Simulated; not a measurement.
# V3I: a trial structure relaxed

Where does V3I go from the start given, A15 type (Pm-3n, No. 223)?

Program: an electronic-structure code. Level of theory: DFT r2SCAN, scalar-relativistic, plane waves, PAW. These are calculated values, not measurements.

**1. Starting point**

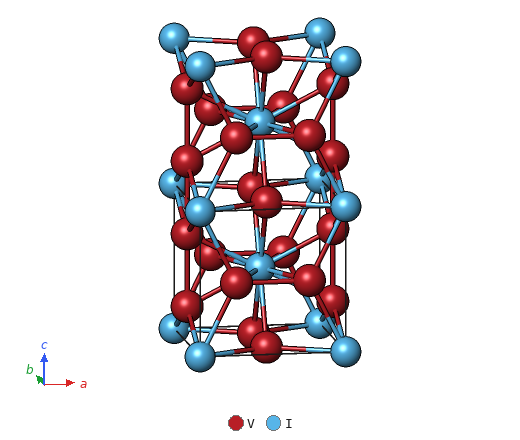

Start, viewed slightly off an axis; vanadium red, iodine blue. 1×1×2 cells are drawn. Atoms on the faces are drawn again on the opposite ones.

As a file:

```
CELL_PARAMETERS angstrom
5.52123 0.00000 0.00000
0.00000 5.52123 0.00000
0.00000 0.00000 5.52123
ATOMIC_POSITIONS crystal
V 0.00000 0.50000 0.25000
V 0.00000 0.50000 0.75000
V 0.25000 0.00000 0.50000
V 0.75000 0.00000 0.50000
V 0.50000 0.75000 0.00000
V 0.50000 0.25000 0.00000
I 0.00000 0.00000 0.00000
I 0.50000 0.50000 0.50000
```

**2. Probe: one point at the start**

input.yaml

```yaml
crystal:
  lattice:
    - [5.5212259399, 0.0, 0.0]
    - [0.0, 5.5212259399, 0.0]
    - [0.0, 0.0, 5.5212259399]
  atoms:
    - { symbol: V, position: [0.0, 0.5, 0.25], spin: 2.0 }
    - { symbol: V, position: [0.0, 0.5, 0.75], spin: 2.0 }
    - { symbol: V, position: [0.25, 0.0, 0.5], spin: 2.0 }
    - { symbol: V, position: [0.75, 0.0, 0.5], spin: 2.0 }
    - { symbol: V, position: [0.5, 0.75, 0.0], spin: 2.0 }
    - { symbol: V, position: [0.5, 0.25, 0.0], spin: 2.0 }
    - { symbol: I, position: [0.0, 0.0, 0.0] }
    - { symbol: I, position: [0.5, 0.5, 0.5] }
basis:
  ecutwfc: 500
kpoints:
  mp_grid: { grid: [4, 4, 4] }
hamiltonian:
  xc: r2scan
scf:
  occupations: { method: gaussian, width: 0.1 }
  lower_state_search: "off"
output:
  forces: true
  stress: true
  eigenvalues: true
  populations: true
magnetization:
  spin_polarized: true
```

Started as:

```console
$ dft run input.yaml --threads 1 --pin off --max-ram 2560MiB --backend cpu --events-out ev --progress --plain --runs-dir out
```

What it wrote:

```text
[... 57 lines left out ...]
SCF 1 converged in 24 iterations: F = -32549.804008 eV  dr2 = 1.40e-8
this state was not tested for a lower state beside it, because the mixer in use, unlike msr1, does not test its closes by its own steps (another_mixer; see scf.mixing.algorithm and scf.lower_state_search)
SCF converged after 24 iterations
Magnetization: 15.6146 μB (63.8073 up, 48.1927 down)
Absolute magnetization: 15.9837 μB (∫|ρ↑−ρ↓|, with the PAW one-centre terms)
Spin contamination: 0.2324 ħ² per cell (⟨S²⟩ above its minimum at these occupations)
Per-site moments (μB) at R_I (Å): [(2.2487594877590484, 1.1387528501043749), (2.2487594877590484, 1.1387528501043749), (2.24875948775905, 1.1387528501043749), (2.24875948775905, 1.1387528501043749), (2.2487594877590484, 1.1387528501043749), (2.248759487759049, 1.1387528501043749), (-0.023379283390497933, 1.2731643912025057), (-0.023379283390498627, 1.2731643912025057)]
Free energy (F): -32549.804008 eV
Harris-Foulkes:  -32549.804008 eV  (|F-HF|=7.78e-8)
Internal energy: -32549.723930 eV  (E = F + TS)
E sigma→0 (E₀):  -32549.763969 eV
Entropy (-TS):   -0.080078 eV (-10.010 meV/atom)
Fermi energy:    12.552188 eV
--- Per-component energies (eV) ---
  E_band       = -1958.079746
  E_kinetic    = 2372.021781
  E_local      = -9899.486098  (includes V_loc(G=0)·N_el)
  E_nonlocal   = -420.467876
  E_hartree    = 4686.676492
  E_xc         = -986.229059
  E_vxc        = -1363.450065  (∫ρ·V_xc dr)
  E_paw        = -16424.671857  (= ΣΔE_a)
  E_vpaw       = -2110.194737  (= ΣTr[D̂ρ^β])
  E_aug_tail   = 0.001015  (compensation charges beyond the density's cutoff)
  E_vtau       = 90.131267  (kinetic-family band-sum trace: ∫τ·v_τ [+ j·A + Jᵃ·Aᵃ] dr)
  E_ewald      = -11876.119748
  E_core_change = -1.448579  (= ΣΔE_core)
  E_smearing   = -0.080078  (= −TS)
  E_closure    = -0.000000  (closes the sum)
  Σ components = -32549.804008   (vs F -32549.804008, Δ=0.00e0)
--- Forces (eV/Å), atoms counted from 1 ---
  atom   1  V      0.00000000    -0.00000000    -0.00000000
  atom   2  V     -0.00000000     0.00000000     0.00000000
  atom   3  V      0.00000000     0.00000000     0.00000000
  atom   4  V      0.00000000    -0.00000000     0.00000000
  atom   5  V     -0.00000000     0.00000000     0.00000000
  atom   6  V      0.00000000     0.00000000     0.00000000
  atom   7  I      0.00000000     0.00000000     0.00000000
  atom   8  I      0.00000000    -0.00000000    -0.00000000
  max |Σ_I F_I| component: 6.94e-18 eV/Å
--- Stress (GPa, compression-positive) ---
       -7.703253      -0.000000      -0.000000
       -0.000000      -7.703253       0.000000
        0.000000      -0.000000      -7.703253
  P = ⅓ Tr σ = -7.7033 GPa (-77.033 kbar)
--- Band table (eV; the first three rows and the last of 20) ---
  k-point 0 ↑: bands = ["-55.3942", "-55.3853", "-55.3853", "-55.3444", "-55.3444", "-55.3444", "-36.1550", "-36.1550", "-36.1548", "-36.1548", "-36.1528", "-36.1528", "-36.1528", "-36.1526", "-36.1526", "-36.1526", "-28.2878", "-28.2878", "-28.2670", "-28.1951", "-28.1951", "-28.1951", "-28.1397", "-28.1397", "-28.1397", "-28.1376", "-28.1376", "-28.1376", "-28.1212", "-28.1212", "-28.1212", "-27.9119", "-27.9119", "-27.9119", "-3.4785", "-3.0911", "5.7641", "5.7641", "5.7641", "6.5569", "6.5569", "6.5569", "8.6017", "8.8835", "8.8835", "10.2410", "10.3905", "10.4509", "10.4509", "10.4509", "10.5733", "10.5733", "10.5733", "10.9636", "10.9636", "12.3360", "12.3360", "12.3570", "12.5275", "12.5275", "12.5277", "12.5277", "12.5277", "12.7723", "12.7723", "12.7723", "13.2188", "13.2188", "13.2188", "13.2757", "13.2757", "13.2757", "13.3229", "13.3229", "13.3229"]
  k-point 1 ↑: bands = ["-55.3918", "-55.3862", "-55.3804", "-55.3507", "-55.3444", "-55.3444", "-36.1550", "-36.1549", "-36.1548", "-36.1548", "-36.1528", "-36.1528", "-36.1528", "-36.1527", "-36.1526", "-36.1526", "-28.2868", "-28.2790", "-28.2261", "-28.1935", "-28.1935", "-28.1856", "-28.1474", "-28.1474", "-28.1470", "-28.1352", "-28.1291", "-28.1291", "-28.1238", "-28.1238", "-28.1236", "-27.9669", "-27.9120", "-27.9120", "-3.4026", "-3.1267", "5.5424", "5.8903", "5.8903", "5.9407", "6.4882", "6.4882", "9.1038", "9.2502", "9.3132", "10.3909", "10.4339", "10.4683", "10.4683", "10.5695", "10.5745", "10.5745", "10.6491", "11.0005", "11.0161", "11.8808", "12.1199", "12.2524", "12.2529", "12.2755", "12.4170", "12.4170", "12.5376", "12.6920", "12.6920", "12.9746", "12.9746", "13.2338", "13.2338", "13.3187", "13.3379", "13.4068", "13.4491", "13.4491", "13.6424"]
  k-point 2 ↑: bands = ["-55.3886", "-55.3886", "-55.3660", "-55.3660", "-55.3444", "-55.3444", "-36.1549", "-36.1549", "-36.1549", "-36.1549", "-36.1527", "-36.1527", "-36.1527", "-36.1527", "-36.1526", "-36.1526", "-28.2834", "-28.2834", "-28.1920", "-28.1920", "-28.1653", "-28.1653", "-28.1496", "-28.1496", "-28.1294", "-28.1294", "-28.1293", "-28.1293", "-28.1230", "-28.1230", "-28.0979", "-28.0979", "-27.9120", "-27.9120", "-3.2442", "-3.2442", "5.4351", "5.4351", "6.0770", "6.0770", "6.3616", "6.3616", "9.4413", "9.4413", "10.3108", "10.3108", "10.4899", "10.4899", "10.5218", "10.5218", "10.5370", "10.5370", "10.6081", "10.6081", "11.5064", "11.5064", "12.0348", "12.0348", "12.1969", "12.1969", "12.3696", "12.3696", "12.6980", "12.6980", "12.7702", "12.7702", "13.2314", "13.2314", "13.2889", "13.2889", "13.3213", "13.3213", "13.3521", "13.3521", "13.8852"]
  k-point 9 ↓: bands = ["-52.5440", "-52.5440", "-52.5440", "-52.5440", "-52.5440", "-52.5440", "-36.1470", "-36.1470", "-36.1470", "-36.1470", "-36.1470", "-36.1470", "-36.1432", "-36.1432", "-36.1432", "-36.1432", "-25.6055", "-25.6055", "-25.6055", "-25.6055", "-25.6055", "-25.6055", "-25.1496", "-25.1496", "-25.1131", "-25.1131", "-25.1131", "-25.1131", "-25.1131", "-25.1131", "-25.0942", "-25.0942", "-25.0942", "-25.0942", "-3.2196", "-3.2196", "6.1130", "6.1130", "6.1130", "6.1130", "6.1130", "6.1130", "11.6588", "11.6588", "11.6588", "11.6588", "11.6588", "11.6588", "13.2152", "13.2152", "13.2152", "13.2152", "13.7392", "13.7392", "13.7392", "13.7392", "13.7392", "13.7392", "14.6292", "14.6292", "15.1266", "15.1266", "15.1266", "15.1266", "15.1266", "15.1266", "15.3186", "15.3186", "15.3186", "15.3186", "15.3186", "15.3186", "17.0233", "17.0233", "17.4492"]
--- Löwdin populations: 8 sites ---
  site symbol       q [e]    m [muB]
     0      V     12.7611     2.6220
     1      V     12.7611     2.6220
     2      V     12.7611     2.6220
     3      V     12.7611     2.6220
     4      V     12.7611     2.6220
     5      V     12.7611     2.6220
     6      I     16.9028    -0.1121
     7      I     16.9028    -0.1121
  spilling = 0.014535 (of n_electrons = 112.000000)
```

It took 84 s on 1 thread of Arm Neoverse V2, shared host; peak memory 0.98 GiB.

By site:

| atom | moment in the atom's sphere (μB) | Löwdin electrons |
| --- | --- | --- |
| V1 | 2.25 | 12.76 |
| V2 | 2.25 | 12.76 |
| V3 | 2.25 | 12.76 |
| V4 | 2.25 | 12.76 |
| V5 | 2.25 | 12.76 |
| V6 | 2.25 | 12.76 |
| I7 | -0.02 | 16.90 |
| I8 | -0.02 | 16.90 |

The Löwdin counts miss 1.63 of the 112 electrons, which the atomic orbitals do not span, so they are no charges.

The probe gives pressure -7.7 GPa, largest force 0.00 eV/Å, gap on this mesh none (metal). Stress or forces are large, so a loose relaxation on a coarse mesh comes first.

(Continued in part 2 of 3.)
